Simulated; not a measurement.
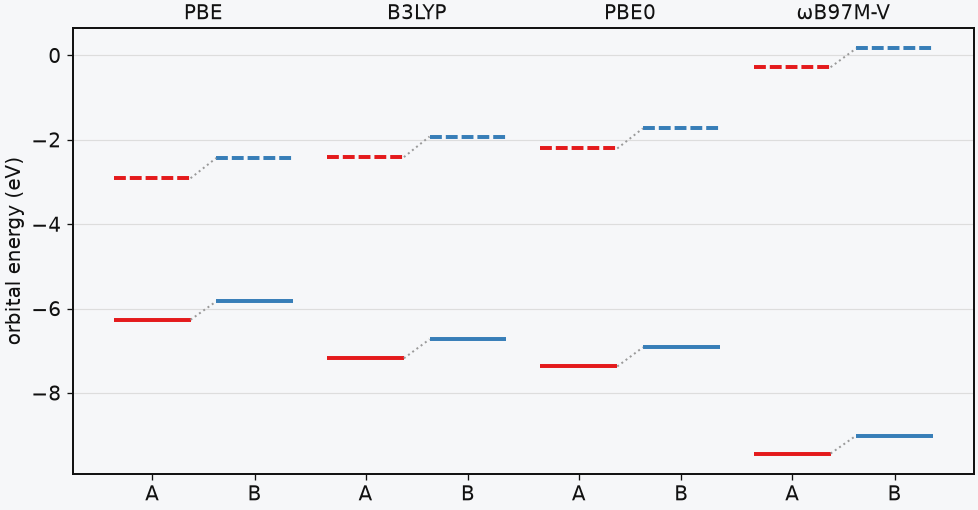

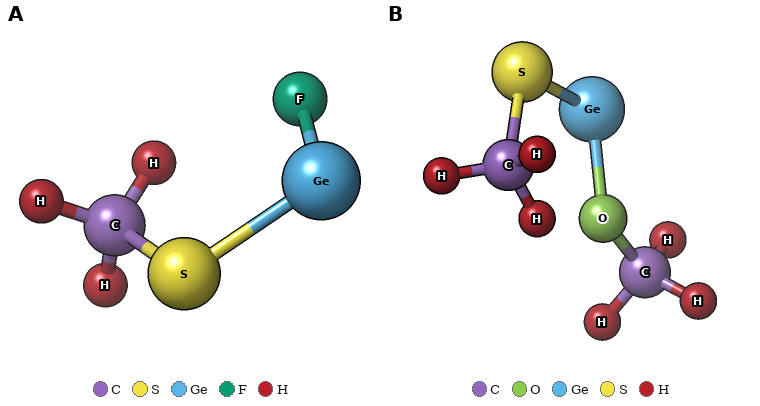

One change: A, CH₃FGeS (SMILES C[S][Ge][F]), becomes B, C₂H₆GeOS (SMILES C[O][Ge][S]C). F on Ge is replaced by CH₃O (bound through O). HOMO (solid) and LUMO (dashed) computed in def2-TZVPP at PBE0-D4/def2-TZVP geometries, both minima by their frequencies, gas phase. Empty levels above zero depend strongly on the basis.

**What does the change do to HOMO and LUMO?**

PBE: the HOMO rises by 0.43 eV, the LUMO rises by 0.48 eV, and the separation goes from 3.35 to 3.40 eV. B3LYP: the HOMO rises by 0.45 eV, the LUMO rises by 0.49 eV, and the separation goes from 4.77 to 4.81 eV. PBE0: the HOMO rises by 0.45 eV, the LUMO rises by 0.48 eV, and the separation goes from 5.17 to 5.19 eV. ωB97M-V: the HOMO rises by 0.43 eV, the LUMO rises by 0.45 eV, and the separation goes from 9.16 to 9.18 eV.

**Do the functionals agree on the effect?**

They agree on the direction for both levels; the HOMO shift lies between 0.43 and 0.45 eV and the LUMO shift between 0.45 and 0.49 eV, while the separations themselves differ by up to 5.8 eV between functionals.

Caveats: one conformer of each flexible molecule.
